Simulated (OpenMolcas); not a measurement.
**A OpenMolcas job on GeF2 (SMILES [F][Ge][F])**

Aim: the harmonic vibrations of GeF2.

Program for the calculation: OpenMolcas 26.06.

4 further runs of the same task are left out: 4 set aside as unsound or not needed.

## Step 1: The structure to begin with

The species is GeF2 (3 atoms), meant as a singlet with charge 0. As SMILES, `[F][Ge][F]`. The shape comes from GFN2-xTB, which is rough for such elements, and wasn't checked as a minimum.

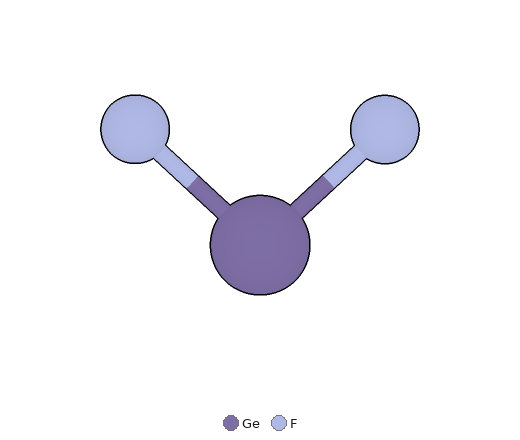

Viewed from a chosen angle; germanium purple, fluorine light blue.

## Step 2: The input as written

run.input

```
* F2Ge Hartree-Fock

&GATEWAY
 COORD
 3
 angstrom
 Ge       0.004500      -0.007920      -0.812340
 F        1.320810      -0.018750       0.415140
 F       -1.325320       0.026670       0.397200
 BASIS=pc-0
 GROUP=NoSym
 RF-INPUT
 PCM-Model
 Solvent=seawater
 End of RF-Input
>>> EXPORT MOLCAS_MAXITER=30
>>> Do While

&SEWARD

&SCF
 PRORBITALS=1 1

&SLAPAF
>>> EndDo
>>> COPY $Project.Opt.xyz $CurrDir/final.xyz
>>> COPY $Project.slapaf.h5 $CurrDir/final.slapaf.h5

&MCKINLEY

&MCLR
 THERMOCHEMISTRY
 2
 1.0
 298.15
 500
 End of PT
```

Started as:

```console
$ export MOLCAS_MEM=1860
$ pymolcas run.input > run.log
```

What it wrote:

```text
--- Start Module: gateway ---

                                              &GATEWAY

                       available to each process: 1.9 GB of memory, 1 thread

  Unrecognized solvent: seawater
 Allowed solvents are:
 WATER
 ACETONITRILE
 METHANOL
 ETHANOL
 ISOQUINOLINE
 QUINOLINE
 CHLOROFORM
 ETHYLETHER
 METHYLENECHLORIDE
 DICHLOROETHANE
 CARBONTETRACHLORIDE
 BENZENE
 TOLUENE
 CHLOROBENZENE
 NITROMETHANE
 HEPTANE
 CYCLOHEXANE
 ANILINE
 ACETONE
 TETRAHYDROFURAN
 DIMETHYLSULFOXIDE
 ARGON
 KRYPTON
 XENON

--- Stop Module: gateway /rc=-6 ---

.########################.
.# Non-zero return code #.
.########################.

    Timing: Wall=0.04 User=0.03 System=0.01
```

Wall time 0.22 s (1 thread of Arm Neoverse V1, shared host).

## Step 3: Reading the log

The run ended with an error.

The log says `Unrecognized solvent: seawater`. The fault: the input names a solvent that the program doesn't know.
